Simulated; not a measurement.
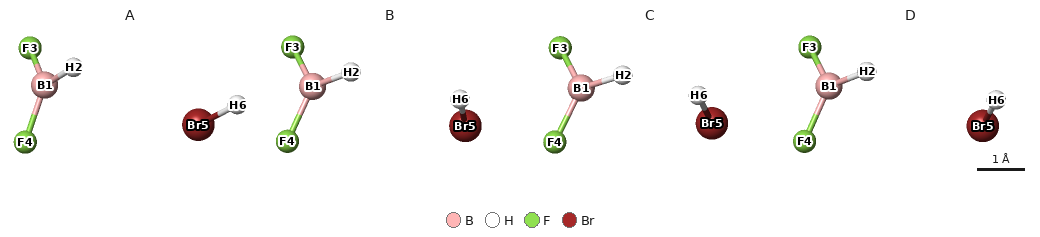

4 geometries from one relaxation of BH2BrF2, in shuffled order. The picture is a ball-and-stick view, seen at a tilt.

The run was meant to prepare an end point of a later path (reaction) calculation, from a guessed geometry; whether the relaxed structure still is that end point isn't judged here.

All numbers below come from an electronic-structure code, RHF/def2-SVP. (no spin polarisation; force threshold 0.03 eV/Å; at most 50 steps)

Put them in the order of the run, from the start to the converged end.

C, B, D, A. They are steps 0, 5, 7, 17, at +6.77 kcal/mol, +0.97 kcal/mol, +0.60 kcal/mol relative to the last. After 13 accepted moves (17 points after the start) the energy has fallen by 6.77 kcal/mol. The largest force component goes from 2 to 0.0021 eV/Å. The line search rejected the trial steps at points 2, 10, 13, 16 of the run, counted from 0. The forces were under the threshold at step 8 (counted from 0), but the run went on from there. H6 moves most after the best rigid fit: 1.33 Å. Largest moves by element: H 1.33 Å, B 0.38 Å, F 0.22 Å, Br 0.15 Å. Some distances before and after: Br5–H6 1.487 → 1.408 Å.

Limits of the set-up: Hartree-Fock leaves out electron correlation.

Timing: the run behind this (6 atoms in its input) needed 33 s of wall time on one thread of Arm Neoverse V1, with a peak memory of 0.16 GiB. Launch command: `dft run input.yaml --threads 1 --pin off --max-ram 2048MiB --backend cpu --events-out ev --progress --plain --runs-dir out`. The host was shared, so the time is rough. The program was a development build.
